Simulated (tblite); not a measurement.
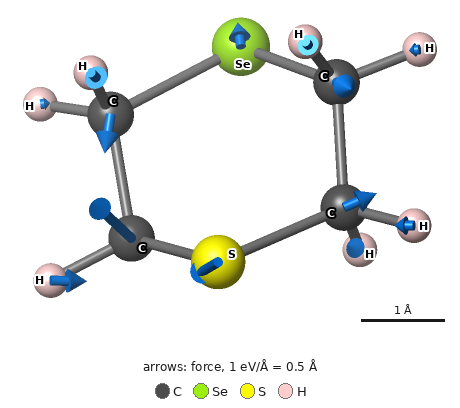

Starting geometry of C4H7SSe (multiplicity 2) with the computed forces as blue arrows. A ball-and-stick model, seen at a tilt.

Level of theory: GFN2-xTB geometry optimisation, gas phase (tblite). 

**What follows when this structure is relaxed?**

It isn't relaxed: the largest force vector, on a C atom, is 2.60 eV/Å. The final displacements follow the starting forces only in part (cosine between the two patterns 0.48). Over 56 geometry steps the energy falls by 0.527 eV. The largest move after the best rigid fit is that of an H atom, 0.40 Å. Largest moves by element: H 0.40 Å, C 0.31 Å, S 0.25 Å, Se 0.15 Å. Near-neighbour distances that change, for instance: C–Se 1.947 → 2.098 Å, C–C 1.529 → 1.427 Å, C–S 1.811 → 1.715 Å, C–Se 1.935 → 1.978 Å. Bond angles that change, for instance: C–C–H 108.8° → 121.9°, C–C–S 111.6° → 123.1°, Se–C–H 109.6° → 98.8°. The run took 0.33 s on 1 thread of Arm Neoverse V1 (shared host).
